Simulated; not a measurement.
# WH3 (quartet): inputs that go wrong at a displaced geometry (v1)

2 inputs are run for WH3 (quartet) as typed; the log has to tell whether the result can be used and what must change.

Method: the settings change from run to run; program: unnamed code, Gaussian basis.

29 further runs of the same task are left out: 3 for a known fault of the program, 12 that didn't finish, 14 set aside as unsound or not needed.

## 1. The system

The geometry is a PBE0/def2-TZVP stationary point (not a proven minimum) with its atoms shifted at random (size 0.040 Å). No spin-orbit coupling is included. Elements past krypton take def2 core potentials.

4 atoms, charge 0, spin multiplicity 4.

Atoms are counted from 1 here; the program's logs count them from 0.

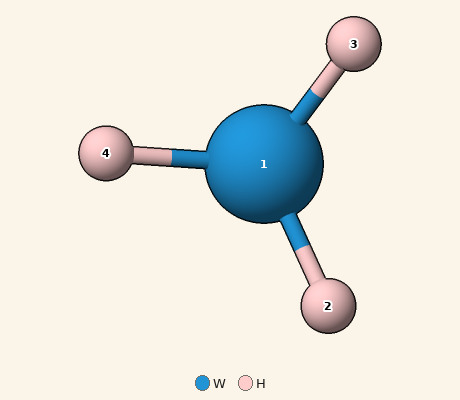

The structure; tungsten blue, hydrogen pink; atoms are numbered from 1 in the order of the file.

## 2. Attempt 1

in.yaml

```yaml
crystal:
  periodic: [false, false, false]
  atoms:
    - {symbol: W, position_ang: [0.000069, -0.000022, -0.007369]}
    - {symbol: H, position_ang: [1.638159, -0.001991, 0.470379]}
    - {symbol: H, position_ang: [-0.787200, 1.454733, 0.425166]}
    - {symbol: H, position_ang: [-0.863499, -1.448743, 0.448566]}
basis:
  gaussian: {orbitals: def2-SVP}
magnetization: {spin_polarized: false, initial_magnetization: 3}
hamiltonian: {xc: pbe0}
correlation: {method: fic_mrcisd_q, electrons: all, active_space: {window: {electrons: 5, orbitals: 5}}}
```

On the command line:

```bash
$ dft run in.yaml --threads 1 --pin off --events-out ev --progress --plain --max-ram 2393MiB
```

Standard output:

```text
Error: invalid value for `correlation.active_space`: it starts from restricted Hartree–Fock orbitals; set hamiltonian.xc: hf without magnetization.spin_polarized
```

It took 0.06 s on 1 thread of Intel Xeon at 2.50GHz, shared host.

What is wrong: The run was refused. An active space is asked on a functional's orbitals. Fix: start from Hartree-Fock.

## 3. Attempt 2

in.yaml

```yaml
crystal:
  periodic: [false, false, false]
  atoms:
    - {symbol: W, position_ang: [0.000069, -0.000022, -0.007369]}
    - {symbol: H, position_ang: [1.638159, -0.001991, 0.470379]}
    - {symbol: H, position_ang: [-0.787200, 1.454733, 0.425166]}
    - {symbol: H, position_ang: [-0.863499, -1.448743, 0.448566]}
basis:
  gaussian: {orbitals: def2-SVP, fitting: {mean_field: def2-universal-jkfit}}
magnetization: {spin_polarized: false, initial_magnetization: 3}
hamiltonian: {xc: pbe}
correlation: {method: fic_mrcisd_q, electrons: outside_noble_gas, active_space: {window: {electrons: 5, orbitals: 5}}}
scf: {lower_state_search: off}
```

Launched as before.

Standard output:

```text
Error: invalid value for `correlation.active_space`: it starts from restricted Hartree–Fock orbitals; set hamiltonian.xc: hf without magnetization.spin_polarized
```

Run time: 0.03 s. Hardware: 1 thread of Intel Xeon at 2.50GHz, shared host.

What is wrong: The run was refused. An active space is asked on a functional's orbitals. Cure: start from Hartree-Fock.

## 4. Summary

| attempt | level | ended | cause | time |
| --- | --- | --- | --- | --- |
| 1 | MRCISD+Q(5,5)/def2-SVP | refused | an active space is asked on a functional's orbitals | 0.06 s |
| 2 | MRCISD+Q(5,5)/def2-SVP | refused | an active space is asked on a functional's orbitals | 0.03 s |

2 refused.
